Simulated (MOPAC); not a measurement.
# C3H7B (SMILES B1CCC1), step by step

We compute a geometry optimisation (singlet C3H7B, PM7), then a geometry optimisation (singlet C3H7B, PM7), then a calculation of the kind “saddle” (singlet C3H7B, PM7), then a saddle-point search (singlet C3H7B, PM7), then vibrational wavenumbers (singlet C3H7B, PM7), then a reaction path (singlet C3H7B, PM7) of C3H7B. 

Program for the calculation: MOPAC 23.2.5.

7 further runs of the same task are left out: 1 that didn't finish, 6 set aside as unsound or not needed.

### 1 The system as given

C3H7B has 11 atoms, charge 0, and is taken as a singlet. As SMILES, `B1CCC1`. Geometry: relaxed at GFN2-xTB. The run starts from this shape.

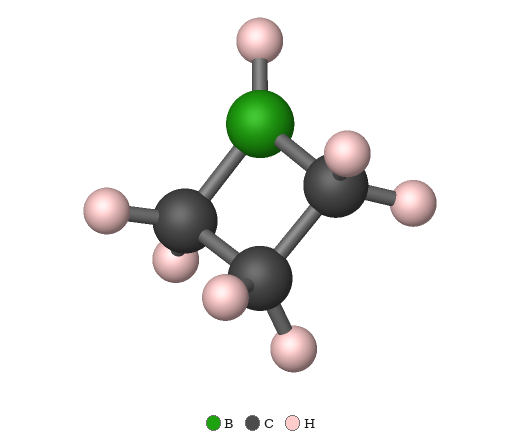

Viewed from a chosen angle; boron green, carbon dark grey, hydrogen pink.

### 2 A geometry optimisation at PM7 (run 1)

run.mop reads:

```
CYCLES=200 GNORM=0.2 PM7 AUX(PRECISION=6) T=10M THREADS=1
C3H7B

B     -0.357280 +1     0.623300 +1    -1.000360 +1
C      0.077290 +1     1.018580 +1     0.463570 +1
C      0.284770 +1    -0.480770 +1     0.769470 +1
C     -0.153470 +1    -0.901040 +1    -0.649970 +1
H     -0.685880 +1     1.214270 +1    -1.950960 +1
H     -0.678680 +1     1.489440 +1     1.092180 +1
H      0.980500 +1     1.618480 +1     0.574470 +1
H     -0.355900 +1    -0.863960 +1     1.562540 +1
H      1.315910 +1    -0.740730 +1     1.004350 +1
H      0.613250 +1    -1.443090 +1    -1.203750 +1
H     -1.040490 +1    -1.534480 +1    -0.661530 +1
```

Launch:

```sh
mopac run.mop
```

run.out:

```text
MOPAC v23.2.5
PM7 CALCULATION RESULTS
[...]
 *  GNORM      - EXIT WHEN GRADIENT NORM DROPS BELOW 0.200
[...]
           Empirical Formula: C3 H7 B  =    11 atoms
      MOLECULAR POINT GROUP   :   C2v
[...]
 CYCLE:     1 TIME:   0.000 TIME LEFT: 10.00M  GRAD.:    37.963 HEAT:  10.23747
[...]
 CYCLE:    14 TIME:   0.000 TIME LEFT: 10.00M  GRAD.:     0.194 HEAT:  9.306019
[...]
     SCF FIELD WAS ACHIEVED
[...]
          FINAL HEAT OF FORMATION =          9.30602 KCAL/MOL =      38.93638 KJ/MOL
          COSMO AREA              =        104.27 SQUARE ANGSTROMS
          COSMO VOLUME            =         89.33 CUBIC ANGSTROMS
          GRADIENT NORM           =          0.19367          =       0.05840 PER ATOM
          IONIZATION POTENTIAL    =         10.432849 EV
          HOMO LUMO ENERGIES (EV) =        -10.433 -0.367
          NO. OF FILLED LEVELS    =         11
          MOLECULAR WEIGHT        =         53.8983         POINT GROUP:  C2v
[...]
              NET ATOMIC CHARGES AND DIPOLE CONTRIBUTIONS
  ATOM NO.   TYPE          CHARGE      No. of ELECS.   s-Pop       p-Pop
    1          B           0.127963        2.8720     0.78368     2.08836
    2          C          -0.416836        4.4168     1.06192     3.35492
    3          C          -0.240252        4.2403     1.05639     3.18386
    4          C          -0.416870        4.4169     1.06190     3.35497
    5          H           0.055501        0.9445     0.94450
    6          H           0.155967        0.8440     0.84403
    7          H           0.155747        0.8443     0.84425
    8          H           0.133503        0.8665     0.86650
    9          H           0.133584        0.8664     0.86642
   10          H           0.155743        0.8443     0.84426
   11          H           0.155951        0.8440     0.84405
 DIPOLE           X         Y         Z       TOTAL
 POINT-CHG.    -0.083     0.141    -0.225     0.278
 HYBRID         0.158    -0.290     0.467     0.572
 SUM            0.075    -0.149     0.242     0.294
[...]
 * JOB ENDED NORMALLY *
[...]
```

It took 0.04 s on 1 thread of Intel Xeon 6975P-C (Granite Rapids), shared host.

Step by step:

| step | energy from the first frame kept (eV) | largest force (eV/Å) |
| --- | --- | --- |
| 0 | 0.0000 | 0.9814 |
| 1 | -0.0239 | 0.5292 |
| 2 | -0.0273 | 0.5714 |
| 3 | -0.0285 | 0.7854 |
| 4 | -0.0305 | 0.6880 |
| 5 | -0.0389 | 0.1985 |
| 6 | -0.0400 | 0.0886 |
| 7 | -0.0402 | 0.0423 |
| 8 | -0.0403 | 0.0361 |
| 9 | -0.0404 | 0.0147 |
| 10 | -0.0404 | 0.0097 |
| 11 | -0.0404 | 0.0066 |
| 12 | -0.0404 | 0.0071 |
| 13 | -0.0404 | 0.0041 |

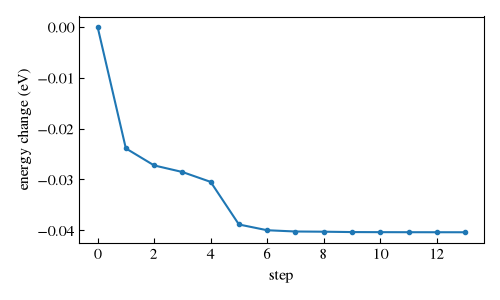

Energy along the run.

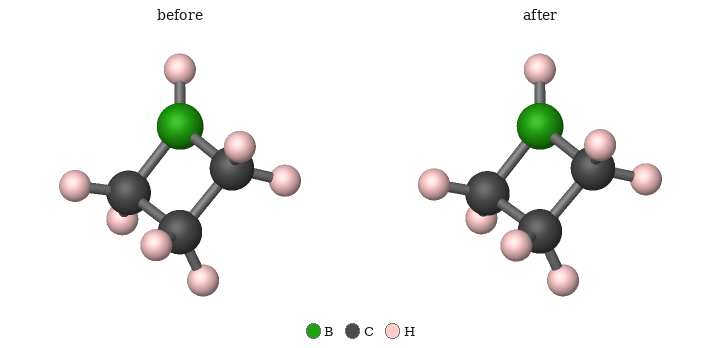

Before and after, at one scale.

After the run. Bond lengths: B1–C2 1.601 Å, C2–C3 1.546 Å, B1–C4 1.601 Å, C3–C4 1.546 Å, B1–H5 1.163 Å, C2–H6 1.093 Å, C2–H7 1.092 Å, C3–H8 1.097 Å, C3–H9 1.097 Å, C4–H10 1.092 Å, C4–H11 1.093 Å. Some angles: B1–C2–C3 87.1°, C2–B1–C4 90.8°, C2–C3–C4 95.0°, B1–C4–C3 87.1°, B1–C2–H6 115.5°, B1–C2–H7 115.7°, C3–C2–H6 115.2°, C3–C2–H7 115.3°, C2–B1–H5 134.6°, C4–B1–H5 134.6°.

### 3 Base: a geometry optimisation at PM7 (run 2)

calc.mop reads:

```
PM7 GNORM=0.2 SINGLET CYCLES=200 THREADS=1 AUX(PRECISION=6)
C3H7B

B -0.357280 1 0.623300 1 -1.000360 1
C 0.077290 1 1.018580 1 0.463570 1
C 0.284770 1 -0.480770 1 0.769470 1
C -0.153470 1 -0.901040 1 -0.649970 1
H -0.685880 1 1.214270 1 -1.950960 1
H -1.354317 1 0.842468 1 -1.272689 1
H 0.980500 1 1.618480 1 0.574470 1
H -0.355900 1 -0.863960 1 1.562540 1
H 1.315910 1 -0.740730 1 1.004350 1
H 0.613250 1 -1.443090 1 -1.203750 1
H -1.040490 1 -1.534480 1 -0.661530 1
```

Launch:

```sh
mopac calc.mop
```

calc.out:

```text
MOPAC v23.2.5
PM7 CALCULATION RESULTS
[...]
 *  GNORM      - EXIT WHEN GRADIENT NORM DROPS BELOW 0.200
[...]
           Empirical Formula: C3 H7 B  =    11 atoms
      MOLECULAR POINT GROUP   :   C1
[...]
 CYCLE:     1 TIME:   0.004 TIME LEFT:  2.00D  GRAD.:   250.609 HEAT:  69.58777
[...]
 CYCLE:    39 TIME:   0.000 TIME LEFT:  2.00D  GRAD.:     0.163 HEAT:  8.973622
[...]
     SCF FIELD WAS ACHIEVED
[...]
          FINAL HEAT OF FORMATION =          8.97362 KCAL/MOL =      37.54563 KJ/MOL
          COSMO AREA              =        104.77 SQUARE ANGSTROMS
          COSMO VOLUME            =         89.30 CUBIC ANGSTROMS
          GRADIENT NORM           =          0.16316          =       0.04920 PER ATOM
          IONIZATION POTENTIAL    =          9.286045 EV
          HOMO LUMO ENERGIES (EV) =         -9.286 -0.449
          NO. OF FILLED LEVELS    =         11
          MOLECULAR WEIGHT        =         53.8983         POINT GROUP:  Cs
[...]
              NET ATOMIC CHARGES AND DIPOLE CONTRIBUTIONS
  ATOM NO.   TYPE          CHARGE      No. of ELECS.   s-Pop       p-Pop
    1          B          -0.553165        3.5532     0.45569     3.09747
    2          C           0.086890        3.9131     1.17411     2.73900
    3          C          -0.319505        4.3195     1.05730     3.26220
    4          C          -0.314432        4.3144     1.06286     3.25157
    5          H           0.185828        0.8142     0.81417
    6          H           0.185960        0.8140     0.81404
    7          H           0.123309        0.8767     0.87669
    8          H           0.164544        0.8355     0.83546
    9          H           0.164595        0.8354     0.83540
   10          H           0.137999        0.8620     0.86200
   11          H           0.137978        0.8620     0.86202
 DIPOLE           X         Y         Z       TOTAL
 POINT-CHG.     0.070     0.920     0.236     0.952
 HYBRID        -0.152     0.308    -0.295     0.452
 SUM           -0.082     1.228    -0.059     1.232
[...]
 * JOB ENDED NORMALLY *
[...]
```

Run time: 0.06 s. Hardware: 1 thread of Intel Xeon 6975P-C (Granite Rapids), shared host.

The path in brief:

| step | energy from the first frame kept (eV) | largest force (eV/Å) |
| --- | --- | --- |
| 0 | 0.0000 | 6.1135 |
| 2 | -1.8462 | 2.0712 |
| 4 | -2.3158 | 2.1456 |
| 6 | -2.4618 | 0.9038 |
| 8 | -2.5180 | 0.5898 |
| 10 | -2.5441 | 0.5459 |
| 12 | -2.5657 | 0.1469 |
| 14 | -2.5758 | 0.1502 |
| 16 | -2.5895 | 0.1790 |
| 18 | -2.6078 | 0.1665 |
| 20 | -2.6164 | 0.1468 |
| 22 | -2.6223 | 0.0989 |
| 24 | -2.6263 | 0.0524 |
| 26 | -2.6274 | 0.0415 |
| 28 | -2.6278 | 0.0315 |
| 30 | -2.6280 | 0.0187 |
| 32 | -2.6282 | 0.0165 |
| 34 | -2.6284 | 0.0171 |
| 36 | -2.6285 | 0.0139 |
| 38 | -2.6285 | 0.0028 |

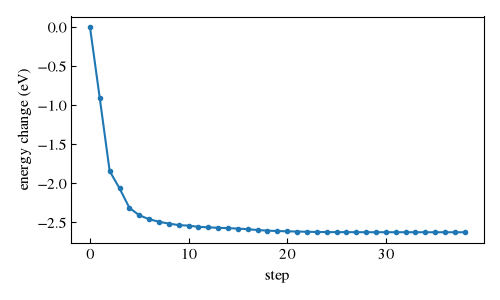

Energy along the run.

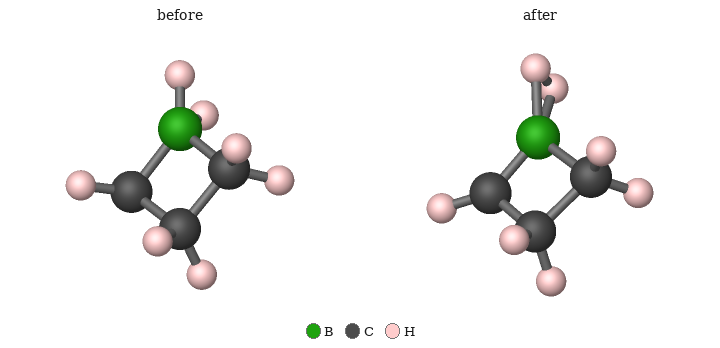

Before and after, at one scale.

After the run. Bond lengths: B1–C2 1.462 Å, C2–C3 1.490 Å, B1–C4 1.662 Å, C3–C4 1.551 Å, C2–H7 1.068 Å, C3–H8 1.102 Å, C3–H9 1.102 Å, C4–H10 1.087 Å, C4–H11 1.087 Å, H5–H6 0.845 Å. Some angles: B1–C2–C3 94.0°, C2–B1–C4 89.2°, C2–C3–C4 92.5°, B1–C4–C3 84.3°, B1–C2–H7 139.8°, C3–C2–H7 126.3°, C2–C3–H8 114.9°, C2–C3–H9 115.0°, C4–C3–H8 114.2°, C4–C3–H9 114.2°.

### 4 A calculation of the kind “saddle” at PM7 (run 3)

run.mop reads:

```
PM7 SADDLE XYZ BAR=0.05 AUX(PRECISION=9) THREADS=1
saddle of C3H7B
B1CCC1
B     -0.358005     0.621379    -0.996770
C      0.083747     1.033227     0.486016
C      0.281452    -0.475651     0.761445
C     -0.151476    -0.928575    -0.652284
H     -0.686494     1.210623    -1.943876
H     -0.688136     1.518198     1.088364
H      0.986888     1.643113     0.558691
H     -0.354919    -0.865973     1.565150
H      1.313981    -0.746686     1.014918
H      0.616817    -1.444080    -1.232705
H     -1.054770    -1.542157    -0.686795

B     -0.426155     0.634696    -0.904363
C      0.172556     0.944611     0.393423
C      0.397915    -0.485450     0.746698
C     -0.211938    -0.983046    -0.589887
H     -0.571843     1.257067    -2.149623
H     -1.335497     1.226461    -1.789249
H      0.420728     1.790803     0.996070
H     -0.138788    -0.832543     1.644393
H      1.452894    -0.767504     0.894267
H      0.479087    -1.500265    -1.250232
H     -1.125560    -1.563789    -0.494223
```

Launch:

```sh
mopac run.mop
```

run.out:

```text
MOPAC v23.2.5
PM7 CALCULATION RESULTS
[...]
           Empirical Formula: C3 H7 B  =    11 atoms
      MOLECULAR POINT GROUP   :   C2v
[...]
 GRADIENT NORM       0.167202
[...]
 GRADIENT NORM       5.863984
[...]
 GRADIENT NORM       5.360298
[...]
     SCF FIELD WAS ACHIEVED
[...]
          FINAL HEAT OF FORMATION =         45.44532 KCAL/MOL =     190.14323 KJ/MOL
          COSMO AREA              =        102.82 SQUARE ANGSTROMS
          COSMO VOLUME            =         88.38 CUBIC ANGSTROMS
          GRADIENT NORM           =          2.17569          =       0.65600 PER ATOM
          IONIZATION POTENTIAL    =         10.377275 EV
          HOMO LUMO ENERGIES (EV) =        -10.377 -0.928
          NO. OF FILLED LEVELS    =         11
          MOLECULAR WEIGHT        =         53.8983         POINT GROUP:  C1
[...]
              NET ATOMIC CHARGES AND DIPOLE CONTRIBUTIONS
  ATOM NO.   TYPE          CHARGE      No. of ELECS.   s-Pop       p-Pop
    1          B          -0.370468        3.3705     0.60473     2.76574
    2          C           0.053015        3.9470     1.18544     2.76155
    3          C          -0.331828        4.3318     1.06193     3.26990
    4          C          -0.369402        4.3694     1.06796     3.30144
    5          H           0.082985        0.9170     0.91702
    6          H           0.166853        0.8331     0.83315
    7          H           0.137072        0.8629     0.86293
    8          H           0.160341        0.8397     0.83966
    9          H           0.176096        0.8239     0.82390
   10          H           0.152707        0.8473     0.84729
   11          H           0.142628        0.8574     0.85737
 DIPOLE           X         Y         Z       TOTAL
 POINT-CHG.     0.110     0.897     2.031     2.223
 HYBRID        -0.359    -0.042     0.985     1.050
 SUM           -0.248     0.855     3.016     3.145
[...]
 * JOB ENDED NORMALLY *
[...]
```

Wall time 0.26 s (1 thread of Intel Xeon 6975P-C (Granite Rapids), shared host).

### 5 Base: a transition-state search at PM7 (run 4)

job.mop reads:

```
PM7 GNORM=0.1 TS CYCLES=150 AUX(PRECISION=9) THREADS=1
C3H7B ts

B     -0.315782 1     0.550963 1    -1.206454 1
C      0.203255 1     1.007610 1     0.133136 1
C      0.233941 1    -0.393139 1     0.659925 1
C     -0.194924 1    -1.019309 1    -0.694849 1
H     -0.275322 1     0.910378 1    -2.328689 1
H     -1.306293 1     1.147932 1    -0.622175 1
H      0.464389 1     1.893891 1     0.673084 1
H     -0.447749 1    -0.608399 1     1.496552 1
H      1.234098 1    -0.715663 1     0.999295 1
H      0.585101 1    -1.584655 1    -1.203468 1
H     -1.100097 1    -1.617382 1    -0.674840 1
```

Launch:

```sh
mopac job.mop
```

job.out:

```text
MOPAC v23.2.5
PM7 CALCULATION RESULTS
[...]
 *  GNORM      - EXIT WHEN GRADIENT NORM DROPS BELOW 0.100
[...]
           Empirical Formula: C3 H7 B  =    11 atoms
      MOLECULAR POINT GROUP   :   C1
[...]
 CYCLE:     1 TIME:   0.020 TIME LEFT:  2.00D  GRAD.:     4.275 HEAT:  45.48243
[...]
 CYCLE:     4 TIME:   0.000 TIME LEFT:  2.00D  GRAD.:     0.041 HEAT:  45.43217
[...]
     SCF FIELD WAS ACHIEVED
[...]
          FINAL HEAT OF FORMATION =         45.43217 KCAL/MOL =     190.08818 KJ/MOL
          COSMO AREA              =        102.99 SQUARE ANGSTROMS
          COSMO VOLUME            =         88.47 CUBIC ANGSTROMS
          GRADIENT NORM           =          0.04126          =       0.01244 PER ATOM
          IONIZATION POTENTIAL    =         10.361695 EV
          HOMO LUMO ENERGIES (EV) =        -10.362 -0.995
          NO. OF FILLED LEVELS    =         11
          MOLECULAR WEIGHT        =         53.8983         POINT GROUP:  C1
[...]
              NET ATOMIC CHARGES AND DIPOLE CONTRIBUTIONS
  ATOM NO.   TYPE          CHARGE      No. of ELECS.   s-Pop       p-Pop
    1          B          -0.390537        3.3905     0.60201     2.78853
    2          C           0.076871        3.9231     1.19345     2.72968
    3          C          -0.336836        4.3368     1.06207     3.27476
    4          C          -0.369082        4.3691     1.06806     3.30102
    5          H           0.086013        0.9140     0.91399
    6          H           0.163644        0.8364     0.83636
    7          H           0.134225        0.8658     0.86578
    8          H           0.161615        0.8384     0.83839
    9          H           0.179426        0.8206     0.82057
   10          H           0.151887        0.8481     0.84811
   11          H           0.142774        0.8572     0.85723
 DIPOLE           X         Y         Z       TOTAL
 POINT-CHG.     0.143     0.907     2.110     2.301
 HYBRID        -0.328    -0.074     0.997     1.052
 SUM           -0.184     0.833     3.107     3.222
[...]
 * JOB ENDED NORMALLY *
[...]
```

Wall time 0.06 s (1 thread of Intel Xeon 6975P-C (Granite Rapids), shared host).

Steps, from the record of the run:

| step | energy from the first frame kept (eV) | largest force (eV/Å) |
| --- | --- | --- |
| 0 | 0.0000 | 0.1398 |
| 1 | -0.0015 | 0.0252 |
| 2 | -0.0022 | 0.0112 |
| 3 | -0.0022 | 0.0010 |

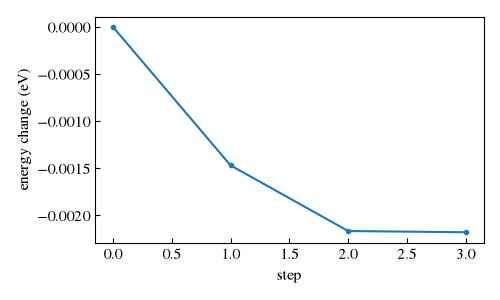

Energy along the run.

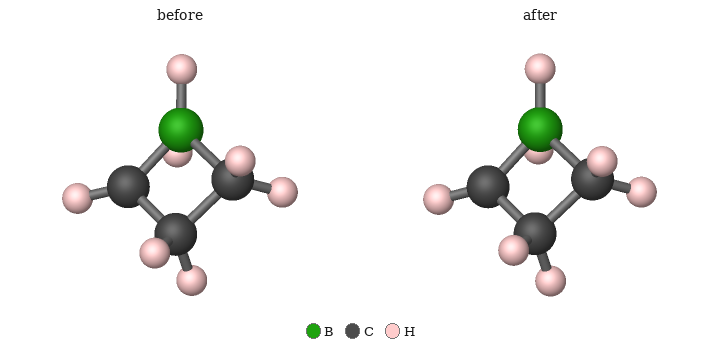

Before and after, at one scale.

After the run. Bond lengths: B1–C2 1.510 Å, C2–C3 1.493 Å, B1–C4 1.657 Å, C3–C4 1.553 Å, B1–H5 1.180 Å, B1–H6 1.283 Å, C2–H7 1.070 Å, C3–H8 1.100 Å, C3–H9 1.106 Å, C4–H10 1.089 Å, C4–H11 1.086 Å. Some angles: B1–C2–C3 92.2°, C2–B1–C4 89.2°, C2–C3–C4 93.9°, B1–C4–C3 84.7°, B1–C2–H7 141.1°, C3–C2–H7 126.6°, C2–B1–H5 137.6°, C2–B1–H6 75.9°, C4–B1–H5 124.9°, C4–B1–H6 110.7°.

### 6 Base: the harmonic vibrations at PM7 (run 5)

c3h7b.mop reads:

```
PM7 FORCE AUX(PRECISION=6) T=10M THREADS=1
C3H7B

B     -0.306519 1     0.554501 1    -1.206766 1
C      0.194722 1     1.007488 1     0.143447 1
C      0.247756 1    -0.394029 1     0.656634 1
C     -0.205399 1    -1.017106 1    -0.691509 1
H     -0.218509 1     0.902634 1    -2.330953 1
H     -1.317786 1     1.140794 1    -0.677677 1
H      0.396787 1     1.898715 1     0.700110 1
H     -0.399942 1    -0.629213 1     1.513698 1
H      1.265793 1    -0.703274 1     0.958378 1
H      0.547807 1    -1.616715 1    -1.199481 1
H     -1.132431 1    -1.582538 1    -0.659058 1
```

Launch:

```sh
mopac c3h7b.mop
```

c3h7b.out:

```text
MOPAC v23.2.5
PM7 CALCULATION RESULTS
[...]
           Empirical Formula: C3 H7 B  =    11 atoms
      MOLECULAR POINT GROUP   :   C1
[...]
 DIPOLE           X         Y         Z       TOTAL
 POINT-CHG.     2.206    -0.204    -0.620     2.301
 HYBRID         0.760     0.372    -0.624     1.052
 SUM            2.967     0.168    -1.244     3.222
          GRADIENT NORM =   0.06712
[...]
         ENERGY IS NOT MEANINGFULL. ZERO POINT ENERGY PRINTED
[...]
 FREQUENCY          -781.18         B  1 -- H  6        -252.3% (-86.3%)     14.2%
[...]
 FREQUENCY           290.16         C  3 -- C  4         +11.2% (131.5%)      0.0%
[...]
 FREQUENCY          2695.82         C  4 -- H 10         +42.7% ( 67.7%)     98.0%
[...]
 FREQUENCY          2726.58         C  2 -- H  7         +95.9% ( 99.8%)    100.0%
[...]
 FREQUENCY          2748.95         C  3 -- H  8         +53.8% ( 72.4%)     97.2%
[...]
 FREQUENCY          2762.74         C  4 -- H 11         +49.3% ( 69.4%)     96.6%
[...]
           FORCE CONSTANT IN CARTESIAN COORDINATES (Millidynes/A)
    ATOM   CHEMICAL       X               Y               Z
   NUMBER   SYMBOL  FORCE CONSTANT  FORCE CONSTANT  FORCE CONSTANT
      1       B        7.240050        5.149638        3.102532
      2       C        7.454206        6.944181        1.881319
      3       C        6.369300        6.993148        6.012153
      4       C        5.906248        5.742738        6.265641
      5       H        2.236362        1.467519        0.690742
      6       H       -0.246757        0.679353        2.574868
      7       H        2.667415        2.053811        0.379824
      8       H        1.373846        1.364444        2.692282
      9       H        1.457571        1.196000        2.721932
     10       H        1.187305        1.118244        3.092730
[...]
 * JOB ENDED NORMALLY *
[...]
```

It took 0.08 s on 1 thread of Intel Xeon 6975P-C (Granite Rapids), shared host.

### 7 Base: the intrinsic reaction coordinate at PM7 (path step 0.1 angstrom) (run 6)

mol.mop reads:

```
PM7 CYCLES=60 X-PRIORITY=0.1 IRC=1* CHARGE=0 AUX(PRECISION=6) THREADS=1
job C3H7B

B     -0.306519 1     0.554501 1    -1.206766 1
C      0.194722 1     1.007488 1     0.143447 1
C      0.247756 1    -0.394029 1     0.656634 1
C     -0.205399 1    -1.017106 1    -0.691509 1
H     -0.218509 1     0.902634 1    -2.330953 1
H     -1.317786 1     1.140794 1    -0.677677 1
H      0.396787 1     1.898715 1     0.700110 1
H     -0.399942 1    -0.629213 1     1.513698 1
H      1.265793 1    -0.703274 1     0.958378 1
H      0.547807 1    -1.616715 1    -1.199481 1
H     -1.132431 1    -1.582538 1    -0.659058 1
```

Launch:

```sh
mopac mol.mop
```

mol.out:

```text
MOPAC v23.2.5
PM7 CALCULATION RESULTS
[...]
          CARTESIAN COORDINATES
    NO.       ATOM           X           Y           Z
     1         B         -0.3065      0.5545     -1.2068
     2         C          0.1947      1.0075      0.1434
     3         C          0.2478     -0.3940      0.6566
     4         C         -0.2054     -1.0171     -0.6915
     5         H         -0.2185      0.9026     -2.3310
     6         H         -1.3178      1.1408     -0.6777
     7         H          0.3968      1.8987      0.7001
     8         H         -0.3999     -0.6292      1.5137
     9         H          1.2658     -0.7033      0.9584
    10         H          0.5478     -1.6167     -1.1995
    11         H         -1.1324     -1.5825     -0.6591
           Empirical Formula: C3 H7 B  =    11 atoms
      MOLECULAR POINT GROUP   :   C1
[...]
 DIPOLE           X         Y         Z       TOTAL
 POINT-CHG.     2.206    -0.204    -0.620     2.301
 HYBRID         0.760     0.372    -0.624     1.052
 SUM            2.967     0.168    -1.244     3.221
          GRADIENT NORM =   0.07415
[...]
     POINT   POTENTIAL  +  ENERGY LOST   =   TOTAL      ERROR    REF%   MOVEMENT
       1      45.43217      0.00000         45.43217   0.00000     1   %  0.0000
[...]
     POINT   POTENTIAL  +  ENERGY LOST   =   TOTAL      ERROR    REF%   MOVEMENT
       1      45.43215      0.00000         45.43215   0.00000     1   %  0.0000
[...]
 * JOB ENDED NORMALLY *
[...]
```

It took 1.3 s on 1 thread of Intel Xeon 6975P-C (Granite Rapids), shared host.

Step by step:

| step | energy from the first frame kept (eV) |
| --- | --- |
| 0 | 0.0000 |
| 3 | 0.0013 |
| 6 | 0.0042 |
| 9 | 0.0088 |
| 12 | 0.0173 |
| 15 | 0.0496 |
| 18 | 0.1238 |
| 21 | 0.2466 |
| 24 | 0.4196 |
| 27 | 0.6371 |
| 30 | 0.8855 |
| 33 | 1.1461 |
| 36 | 1.3862 |
| 39 | 1.5389 |
| 42 | 1.5611 |
| 45 | 1.4952 |
| 48 | 1.4050 |
| 51 | 1.3055 |
| 54 | 1.1399 |
| 57 | 0.7870 |
| 60 | 0.3055 |
| 63 | 0.0575 |
| 66 | 0.0075 |
| 69 | -0.0072 |
| 72 | -0.0123 |
| 74 | -0.0138 |

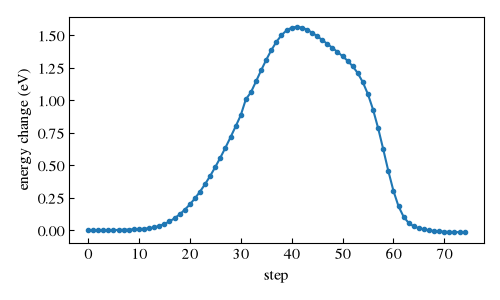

Energy along the run.

### 8 Summary of results

| quantity | value |
| --- | --- |
| run 1, PM7: dipole moment | 0.29 D |
| run 1, PM7: HOMO energy | -10.43 eV |
| run 1, PM7: LUMO energy | -0.37 eV |
| run 1, PM7: HOMO–LUMO gap | 10.07 eV |
| run 1, PM7: heat of formation | 9.3 kcal/mol |
| base, run 2: dipole moment | 1.23 D |
| base, run 2: HOMO energy | -9.29 eV |
| base, run 2: LUMO energy | -0.45 eV |
| base, run 2: HOMO–LUMO gap | 8.84 eV |
| base, run 2: heat of formation | 9.0 kcal/mol |
| run 3, PM7: dipole moment | 3.14 D |
| run 3, PM7: HOMO energy | -10.38 eV |
| run 3, PM7: LUMO energy | -0.93 eV |
| run 3, PM7: HOMO–LUMO gap | 9.45 eV |
| run 3, PM7: heat of formation | 45.4 kcal/mol |
| run 3, PM7: largest force on an atom | 0.048 eV/Å |
| base, run 4: dipole moment | 3.22 D |
| base, run 4: HOMO energy | -10.36 eV |
| base, run 4: LUMO energy | -0.99 eV |
| base, run 4: HOMO–LUMO gap | 9.37 eV |
| base, run 4: heat of formation | 45.4 kcal/mol |
| base, run 5: heat of formation | 45.4 kcal/mol |
| base, run 5: lowest harmonic wavenumber | 781i cm⁻¹ (imaginary) |
| base, run 5: highest harmonic wavenumber | 2763 cm⁻¹ |
| base, run 6: heat of formation | 45.4 kcal/mol |

The optimisation (run 1, PM7) took 13 steps and changed the energy by -0.040 eV. The optimisation (base, run 2) took 38 steps and changed the energy by -2.628 eV. Bonds broke or formed on the way. 1 mode is imaginary (lowest 781i cm⁻¹): a first-order saddle point.
